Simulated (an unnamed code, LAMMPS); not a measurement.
# Charge trapping in glassy 73SiO2-12SrO-7K2O-7P2O5 (mol %) (130 atoms), part 3 of 4

Aim: add and remove one electron in glassy 73SiO2-12SrO-7K2O-7P2O5 (mol %) (130 atoms), with atoms held and relaxed, and read trapping energy and localisation.

unnamed code; Kohn-Sham DFT, PBE, PAW (set soft_2), plane waves.

The cell: 30 Si, 5 Sr, 6 K, 6 P and 83 O. The quench rate of 50 K/ps is orders of magnitude faster than experiment. The starting topology of bonds comes from the classical model. Sampling is at Γ alone, for a cell whose shortest periodic width is 13 Å.

So far. Step 6 (An extra electron, atoms relaxed): The relaxation converged after 5 steps, 0.0526 eV below its start, with a largest force component of 0.049 eV/Å. Step 6 (An extra electron, atoms relaxed): An extra electron, atoms relaxed: the energy stands 7.08 eV above that of the reference, with a moment of 0.97 μB.

## (7) An extra electron, levels at the relaxed geometry

A single point at the new geometry gives levels and spin density.

Input file input.yaml:

```yaml
crystal:
  lattice:
    - [12.50281, 0.0, 0.0]
    - [0.0, 12.50281, 0.0]
    - [0.0, 0.0, 12.50281]
  atoms:
    - { symbol: Si, position: [0.23575, 0.61042, 0.05725] }
    - { symbol: Si, position: [0.92643, 0.42024, 0.58187] }
    - { symbol: Si, position: [0.89056, 0.62112, 0.92087] }
    - { symbol: Si, position: [0.92788, 0.38357, 0.00936] }
    - { symbol: Si, position: [0.17796, 0.05241, 0.48412] }
    - { symbol: Si, position: [0.66262, 0.53086, 0.91485] }
    [... 118 atom lines left out ...]
    - { symbol: O, position: [0.19902, 0.33248, 0.68378] }
    - { symbol: O, position: [0.52096, 0.968, 0.81777] }
    - { symbol: O, position: [0.4007, 0.27078, 0.65895] }
    - { symbol: O, position: [0.6736, 0.47895, 0.03936] }
    - { symbol: O, position: [0.51006, 0.7141, 0.55369] }
    - { symbol: O, position: [0.48158, 0.26982, 0.03851] }
total_charge: -1
kpoints:
  mp_grid: { grid: [1, 1, 1] }
hamiltonian:
  xc: pbe
scf:
  occupations: { method: fermi_dirac, width: 0.01 }
  lower_state_search: "off"
output:
  forces: true
  stress: true
  populations: true
  dos:
    method: { smearing: { sigma: 0.1 } }
    de: 0.1
    projected: { site_lists: { K: [K], O: [O], P: [P], Si: [Si], Sr: [Sr] } }
  eigenvalues: true
  write_density: true
  write_potential: true
  volumetric_format: npy
magnetization:
  spin_polarized: true
  initial_magnetization: 1
```

Started as:

```sh
dft run input.yaml --threads 4 --pin off --max-ram 8192MiB --backend cpu --events-out ev --progress --plain --runs-dir out
```

Numbers of over 12 decimals in the logs are rounded to 6 here.

Log:

```text
[...]
Crystal: 130 atoms, lattice volume = 1954.442 Å³
Basis set: ecut = 420 eV, 38161 PW (Γ), exchange–correlation on 180×180×180 points (8 copies of the dense FFT grid, shifted against one another)
Bands: 507, of which v1, the nominal top of the filled ones, is band 377 counted from 1 (376 counted from 0)
Symmetry: 1 space group operations
[...]
k-points: 1
[...]
Starting moments: Σ|m| = 1 μB on 130 of 130 sites
[...]
SCF iter   1: F=—  HF=-97843.764957 eV  |F-HF|=—  |Δ(HF+E_count)|=         —  Δρ=4.77e-2 (↑4.72e-2 ↓4.77e-2)  dr2=2.08e2  dr2_m=1.06e-2  M=1.000 μB ∫|m|=1.008 μB  β_m=1.00  ethr=3.10e-3  ⟨swp⟩=10.0  Hψ=6072  notcnv=0  defer=190
[...]
SCF iter  17: F=-97778.557855 eV  HF=-97778.557855 eV  |F-HF|=2.22e-8  |Δ(HF+E_count)|=   2.78e-7  Δρ=7.35e-7 (↑7.35e-7 ↓6.84e-7)  dr2=5.99e-8  dr2_m=1.93e-10  M=0.968 μB ∫|m|=0.988 μB  ethr=1.33e-11  ⟨swp⟩=27.0  Hψ=12427  notcnv=0
SCF 1 converged in 17 iterations: F = -97778.557855 eV  dr2 = 5.99e-8
[...]
SCF converged after 17 iterations
Magnetization: 0.9676 μB (376.9838 up, 376.0162 down)
Absolute magnetization: 0.9886 μB (∫|ρ↑−ρ↓|, with the PAW one-centre terms)
[...]
Per-site moments (μB) at R_I (Å): [(0.000476585, 0.653941), (0.000905112, 0.695607), (0.000571243, 0.669244), (0.00032419, 0.659273), (0.00111226, 0.664238), [...]
Free energy (F): -97778.557855 eV
[...]
Internal energy: -97778.556199 eV  (E = F + TS)
E sigma→0 (E₀):  -97778.557027 eV
Entropy (-TS):   -0.001656 eV (-0.013 meV/atom)
Fermi energy:    7.027853 eV
[...]
--- Forces (eV/Å), atoms counted from 1 ---
  atom   1  Si     0.00599268    -0.01994269    -0.02172846
  atom   2  Si    -0.00141774    -0.00627864    -0.00613053
  atom   3  Si    -0.00624263    -0.00163451     0.01267949
  atom   4  Si    -0.01871675     0.00573237    -0.00459035
  atom   5  Si    -0.00022078    -0.00121686     0.01344965
  atom   6  Si    -0.00075160     0.01909735    -0.02369910
  atom   7  Si    -0.02559101     0.02825741    -0.03235339
  atom   8  Si    -0.02289351    -0.02752783     0.01186171
  atom   9  Si     0.00514365    -0.00671251     0.00383814
  atom  10  Si     0.02829903    -0.02103394     0.02050910
  atom  11  Si    -0.01375527     0.01201779    -0.01828300
  atom  12  Si     0.00431191     0.02486261    -0.02353687
  atom  13  Si     0.00006568     0.00776892     0.01239483
  atom  14  Si    -0.00099816    -0.02286284     0.00542772
[...]
atom 129  O     -0.00421978     0.02041099    -0.00348812
  atom 130  O     -0.00801229     0.00544225     0.01074835
  max |Σ_I F_I| component: 5.99e-5 eV/Å
--- Stress (GPa, compression-positive) ---
       -1.021442      -1.324897      -1.016665
       -1.324898      -1.435260      -0.307281
       -1.016666      -0.307278      -0.566550
  P = ⅓ Tr σ = -1.0078 GPa (-10.078 kbar)
--- Band table (eV) ---
[...]
--- Löwdin populations: 130 sites ---
  site symbol       q [e]    m [muB]
     0     Si      2.3492     0.0023
     1     Si      2.2928     0.0039
     2     Si      2.2555     0.0032
[...]
129      O      6.9061     0.0017
  spilling = 0.013627 (of n_electrons = 753.000000)
```

Run time: 73 s. Hardware: 4 threads of AMD EPYC 9R14 (Zen 4), shared host; peak memory 5 GiB; 4.7 min of CPU time.

An extra electron, levels at the relaxed geometry: the energy stands 7.08 eV above that of the reference, with a moment of 0.97 μB.

The levels nearest the highest filled one (over half full), pooled over k-points and spins:

```tsv
level less the highest filled one (eV)	occupation
-3.51	1
-3.43	1
-3.43	1
0	0.984
0.0821	0.016
0.811	0
1.00	0
1.34	0
```

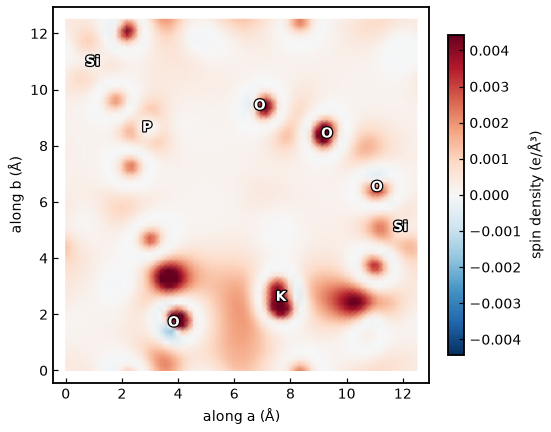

Spin density in the ab plane at fractional z = 0.388, with atoms of Si and K and P and O within 0.2 Å of it. The map starts off the cell's origin, so that atoms lie inside it.

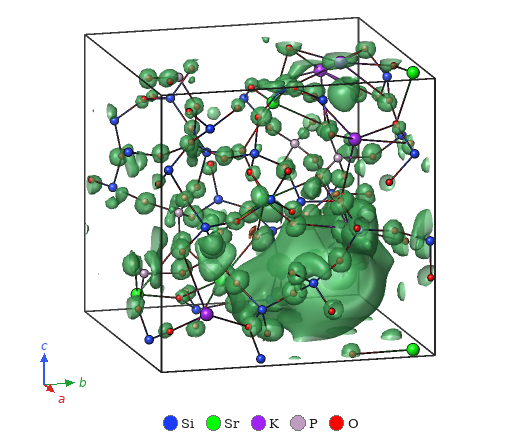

Surfaces of spin density = ±0.0012 e/Å³, which hold about 50 % of the integral of its size. The two colours are the two signs.

## (8) Neutral at the geometry of the electron

The neutral cell at the new geometry gives the energy of that geometry without the charge.

Input file input.yaml:

```yaml
crystal:
  lattice:
    - [12.50281, 0.0, 0.0]
    - [0.0, 12.50281, 0.0]
    - [0.0, 0.0, 12.50281]
  atoms:
    [... the 130 atom lines of step 7 ...]
kpoints:
  mp_grid: { grid: [1, 1, 1] }
hamiltonian:
  xc: pbe
scf:
  occupations: { method: fixed }
output:
  forces: true
  stress: true
  populations: true
  dos:
    method: { smearing: { sigma: 0.1 } }
    de: 0.1
    projected: { site_lists: { K: [K], O: [O], P: [P], Si: [Si], Sr: [Sr] } }
  eigenvalues: true
```

Log:

```text
[...]
Crystal: 130 atoms, lattice volume = 1954.442 Å³
Basis set: ecut = 420 eV, 38161 PW (Γ), exchange–correlation on 180×180×180 points (8 copies of the dense FFT grid, shifted against one another)
Bands: 506, of which v1, the nominal top of the filled ones, is band 376 counted from 1 (375 counted from 0)
Symmetry: 1 space group operations
[...]
k-points: 1
[...]
SCF iter   1: F=—  HF=-97785.552639 eV  |F-HF|=—  |Δ(HF+E_count)|=         —  Δρ=2.00e-3  dr2=8.19e-2  ethr=1.77e-3  ⟨swp⟩=5.0  Hψ=2021  notcnv=0  defer=128
[...]
SCF iter   8: F=—  HF=-97785.559814 eV  |F-HF|=—  |Δ(HF+E_count)|=   6.35e-7  Δρ=5.44e-6  dr2=5.23e-7  ethr=2.74e-10  ⟨swp⟩=3.0  Hψ=736  notcnv=0  defer=126
SCF iter   9: F=-97785.559814 eV  HF=-97785.559814 eV  |F-HF|=1.89e-9  |Δ(HF+E_count)|=   4.78e-8  Δρ=1.37e-6  dr2=4.20e-8  ethr=1.33e-11  ⟨swp⟩=23.0  Hψ=4623  notcnv=0
SCF 1 converged in 9 iterations: F = -97785.559814 eV  dr2 = 4.20e-8
[...]
SCF converged after 9 iterations
Free energy (F): -97785.559814 eV
[...]
Internal energy: -97785.559814 eV  (E = F + TS)
E sigma→0 (E₀):  -97785.559814 eV
Fermi energy:    3.596189 eV
[...]
Σ components = -97785.559814   (vs F -97785.559814, Δ=0.00e0)
--- Forces (eV/Å), atoms counted from 1 ---
  atom   1  Si    -0.25848399    -0.12677521    -0.14307524
  atom   2  Si     0.04131827    -0.05570575     0.05612616
  atom   3  Si     0.14167739    -0.05207879    -0.06386197
  atom   4  Si     0.05097696    -0.07297081    -0.10117451
[...]
atom 130  O     -0.00536104     0.03688137     0.04639786
  max |Σ_I F_I| component: 6.33e-5 eV/Å
--- Stress (GPa, compression-positive) ---
       -1.130778      -1.354429      -1.023344
       -1.354430      -1.604314      -0.286344
       -1.023344      -0.286341      -0.642264
  P = ⅓ Tr σ = -1.1258 GPa (-11.258 kbar)
--- Band table (eV) ---
[...]
--- Löwdin populations: 130 sites ---
  site symbol       q [e]
     0     Si      2.3470
     1     Si      2.2863
     2     Si      2.2509
[...]
129      O      6.9066
  spilling = 0.013535 (of n_electrons = 752.000000)
```

Wall time 28 s (4 threads); peak memory 3 GiB; 1.7 min of CPU time.

Neutral at the geometry of the electron: the energy stands 0.0794 eV above that of the reference.

## (9) An extra hole, atoms held

The electron count changes by one with the atoms held: a vertical process, on a uniform background, with spin and a narrow Fermi–Dirac smearing. Its energy against the neutral cell hangs on the program's zero of potential.

input.yaml, as its differences from that of step 8:

```diff
@@ -6,3 +6,4 @@
   atoms:
-    [... the 130 atom lines of step 7 ...]
+    [... the 130 atom lines of step 4 ...]
+total_charge: 1
 kpoints:
@@ -12,3 +13,4 @@
 scf:
-  occupations: { method: fixed }
+  occupations: { method: fermi_dirac, width: 0.01 }
+  lower_state_search: "off"
 output:
@@ -22 +24,7 @@
   eigenvalues: true
+  write_density: true
+  write_potential: true
+  volumetric_format: npy
+magnetization:
+  spin_polarized: true
+  initial_magnetization: 1
```

Log:

```text
[...]
Crystal: 130 atoms, lattice volume = 1954.442 Å³
Basis set: ecut = 420 eV, 38161 PW (Γ), exchange–correlation on 180×180×180 points (8 copies of the dense FFT grid, shifted against one another)
Bands: 506, of which v1, the nominal top of the filled ones, is band 376 counted from 1 (375 counted from 0)
Symmetry: 1 space group operations
[...]
k-points: 1
[...]
Starting moments: Σ|m| = 1 μB on 130 of 130 sites
[...]
SCF iter   1: F=—  HF=-97859.018389 eV  |F-HF|=—  |Δ(HF+E_count)|=         —  Δρ=4.98e-2 (↑4.97e-2 ↓4.98e-2)  dr2=2.26e2  dr2_m=1.80e-1  M=1.000 μB ∫|m|=1.044 μB  β_m=1.00  ethr=3.10e-3  ⟨swp⟩=9.0  Hψ=5738  notcnv=0  defer=186
[...]
spin=Collinear: Kerker preconditioning applied to the charge; magnetization (m = ρ↑ − ρ↓) channel mixes plain (no charge-response kernel on spin).
SCF iter   2: F=—  HF=-97819.178389 eV  |F-HF|=—  |Δ(HF+E_count)|=         —  Δρ=2.92e-2 (↑2.83e-2 ↓2.92e-2)  dr2=9.69e1  dr2_m=1.35e-1  M=0.182 μB ∫|m|=0.353 μB  β_m=0.30  ethr=3.10e-3  ⟨swp⟩=3.0  Hψ=1826  notcnv=0  defer=250
[...]
SCF iter  18: F=—  HF=-97788.803388 eV  |F-HF|=—  |Δ(HF+E_count)|=   6.03e-2  Δρ=3.25e-3 (↑1.20e-3 ↓3.25e-3)  dr2=7.56e-1  dr2_m=2.37e-2  M=0.999 μB ∫|m|=1.097 μB  β_m=0.30  ethr=1.60e-4  ⟨swp⟩=3.0  Hψ=827  notcnv=0  defer=246
[...]
spin-set hold released at iteration 18 (site moments' squared step at or under half its running peak, from the soft ceiling on): the magnetisation degrees of freedom join the quasi-Newton model from the next iteration; the mixer history was flushed
SCF iter  19: F=—  HF=-97788.838632 eV  |F-HF|=—  |Δ(HF+E_count)|=   3.52e-2  Δρ=8.24e-3 (↑8.03e-4 ↓8.24e-3)  dr2=2.12e0  dr2_m=3.25e-1  M=0.998 μB ∫|m|=1.176 μB  β_m=0.13  ethr=1.01e-4  ⟨swp⟩=2.5  Hψ=1353  notcnv=0  defer=246  recentre
[...]
SCF iter  22: F=—  HF=-97788.786161 eV  |F-HF|=—  |Δ(HF+E_count)|=   5.24e-3  Δρ=4.70e-3 (↑7.11e-4 ↓4.70e-3)  dr2=6.69e-1  dr2_m=1.16e-1  M=1.000 μB ∫|m|=1.113 μB  β_m=0.04  ethr=4.46e-5  ⟨swp⟩=3.0  Hψ=847  notcnv=0  defer=246
[...]
SCF iter  50: F=-97788.784634 eV  HF=-97788.784634 eV  |F-HF|=2.87e-9  |Δ(HF+E_count)|=  2.91e-11  Δρ=4.11e-7 (↑1.17e-7 ↓4.11e-7)  dr2=4.68e-9  dr2_m=7.83e-10  M=0.999 μB ∫|m|=1.096 μB  β_m=0.21  ethr=1.51e-12  ⟨swp⟩=7.0  Hψ=4549  notcnv=0
SCF iter  51: F=-97788.784634 eV  HF=-97788.784634 eV  |F-HF|=2.33e-9  |Δ(HF+E_count)|=  2.47e-10  Δρ=3.14e-7 (↑7.49e-8 ↓3.14e-7)  dr2=3.23e-9  dr2_m=4.60e-10  M=0.999 μB ∫|m|=1.096 μB  ethr=1.00e-12  ⟨swp⟩=7.0  Hψ=4849  notcnv=0
SCF 1 converged in 51 iterations: F = -97788.784634 eV  dr2 = 3.23e-9
[...]
SCF converged after 51 iterations
Magnetization: 0.9990 μB (375.9995 up, 375.0005 down)
Absolute magnetization: 1.0967 μB (∫|ρ↑−ρ↓|, with the PAW one-centre terms)
[...]
Per-site moments (μB) at R_I (Å): [(-1.3336953902287411e-5, 0.654544), (-0.000626486, 0.697225), (-2.90952657438093e-5, 0.669082), (-1.8696414681839718e-5, 0.658698), (2.6232963631647305e-6, 0.664573), [...]
Free energy (F): -97788.784634 eV
[...]
Internal energy: -97788.769470 eV  (E = F + TS)
E sigma→0 (E₀):  -97788.777052 eV
Entropy (-TS):   -0.015164 eV (-0.117 meV/atom)
Fermi energy:    2.919461 eV
[...]
Σ components = -97788.784634   (vs F -97788.784634, Δ=0.00e0)
--- Forces (eV/Å), atoms counted from 1 ---
  atom   1  Si     0.00488594    -0.02861341     0.25653922
  atom   2  Si    -0.10107168    -0.15788726    -0.60851391
  atom   3  Si    -0.19939287    -0.00049605     0.31080058
  atom   4  Si     0.08151046     0.19586026     0.26210065
[...]
atom 130  O      0.11498087    -0.09006352    -0.06410281
  max |Σ_I F_I| component: 2.51e-5 eV/Å
--- Stress (GPa, compression-positive) ---
       -0.584779      -1.350282      -0.993505
       -1.350283      -1.162997      -0.273332
       -0.993506      -0.273328      -0.245291
  P = ⅓ Tr σ = -0.6644 GPa (-6.644 kbar)
--- Band table (eV) ---
[...]
--- Löwdin populations: 130 sites ---
  site symbol       q [e]    m [muB]
     0     Si      2.3434    -0.0006
     1     Si      2.2790    -0.0036
     2     Si      2.2474    -0.0005
[...]
129      O      6.8972     0.0021
  spilling = 0.013436 (of n_electrons = 751.000000)
```

Wall time 2.2 min (4 threads); peak memory 5 GiB.

An extra hole, atoms held: the energy stands 3.15 eV below that of the reference, with a moment of 1.00 μB.

The levels nearest the highest filled one (over half full), pooled over k-points and spins:

```tsv
level less the highest filled one (eV)	occupation
-0.0508	0.997
-0.0308	0.982
-0.0235	0.963
0	0.713
0.0155	0.346
4.29	0
4.29	0
5.29	0
```

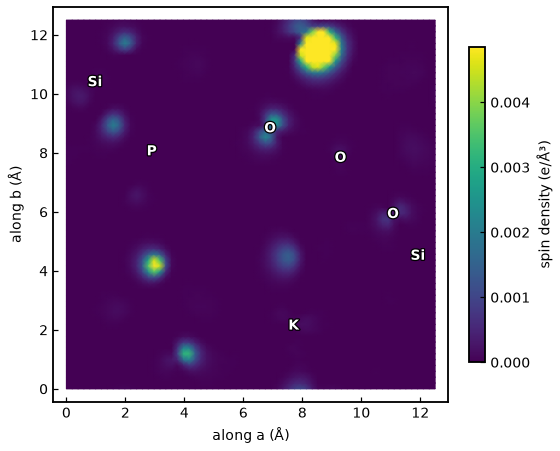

Spin density in the ab plane at fractional z = 0.391, with atoms of Si and K and P and O within 0.2 Å of it. The map starts off the cell's origin, so that atoms lie inside it.

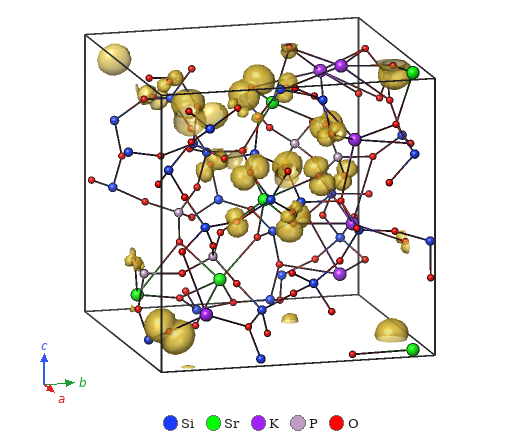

Surface of spin density = 0.008 e/Å³, which holds about 70 % of the integral of its size.

## (10) An extra hole, atoms relaxed

The atoms now respond to the charge; the energy gained comes from screening by the atoms, from trapping if the charge localises, and from any strain left in the reference.

Input and log are left out; they have the form of those shown for this kind of step.

Run time: 9.7 min. Hardware: 4 threads of AMD EPYC 9R14 (Zen 4), shared host; peak memory 4.9 GiB; 38 min of CPU time.

The relaxation converged after 15 steps, 0.218 eV below its start, with a largest force component of 0.047 eV/Å.

An extra hole, atoms relaxed: the energy stands 3.36 eV below that of the reference, with a moment of 1.00 μB.

## (11) An extra hole, levels at the relaxed geometry

A single point at the new geometry gives levels and spin density.

Input and log are left out; they have the form of those shown for this kind of step.

Run time: 90 s. Hardware: 4 threads of AMD EPYC 9R14 (Zen 4), shared host; peak memory 5 GiB.

An extra hole, levels at the relaxed geometry: the energy stands 3.36 eV below that of the reference, with a moment of 1.00 μB.

A closer look about O83, which holds the most spin: 13 atoms, nearest first, numbered in the order of the input, with positions taken from that point.

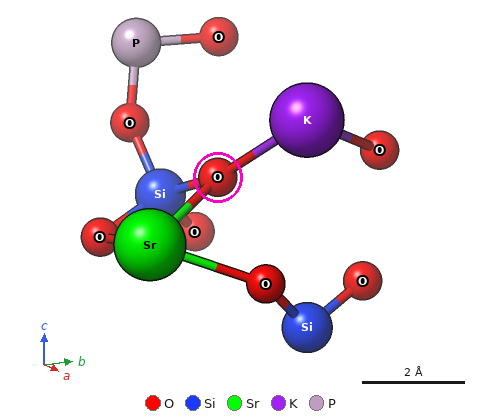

The atoms of the table, within 3.6 Å (arrows a, b, c point along x, y, z); some may hide others; the central atom is ringed.

```tsv
atom	x	y	z	distance (Å)	Löwdin charge (e)	moment (μB)
O83	0.00	0.00	0.00	0.00	-0.80	0.26
Si28	-1.39	-0.63	-0.55	1.62	1.64	0.00
Sr31	1.29	-2.03	-0.94	2.58	1.82	0.00
O112	-1.13	-2.04	-1.26	2.65	-0.95	0.05
K39	1.96	1.07	1.44	2.66	0.87	0.00
O79	-2.47	-0.82	0.70	2.70	-0.78	0.03
O63	2.08	0.13	-1.77	2.73	-0.81	0.24
O124	-2.22	0.48	-1.56	2.76	-0.75	0.00
O113	0.59	3.24	0.39	3.31	-0.80	0.00
Si21	1.58	1.24	-2.84	3.48	1.73	0.00
O80	-2.48	1.10	2.28	3.54	-0.76	0.00
O110	1.14	2.63	-2.09	3.55	-0.77	0.01
P45	-2.85	-0.52	2.21	3.65	2.14	0.00
```

The distance from O83 to K39 changes most, from 2.52 Å in the neutral cell to 2.66 Å.

The levels nearest the highest filled one (over half full), pooled over k-points and spins:

```tsv
level less the highest filled one (eV)	occupation
-0.169	1
-0.134	1
-0.129	1
0	0.884
0.0407	0.116
3.94	0
3.94	0
4.94	0
```

(Continued in part 4 of 4.)

[Logs are printed without paths, hosts, clocks, repeated set-up lines and the standing remarks that a program may print on its own settings, such as how far it seeks lower states.]

[Hosts, paths, dates, database ids (printed as entryN), source tags and the programs' standing remarks are cut or masked in the printed files.]
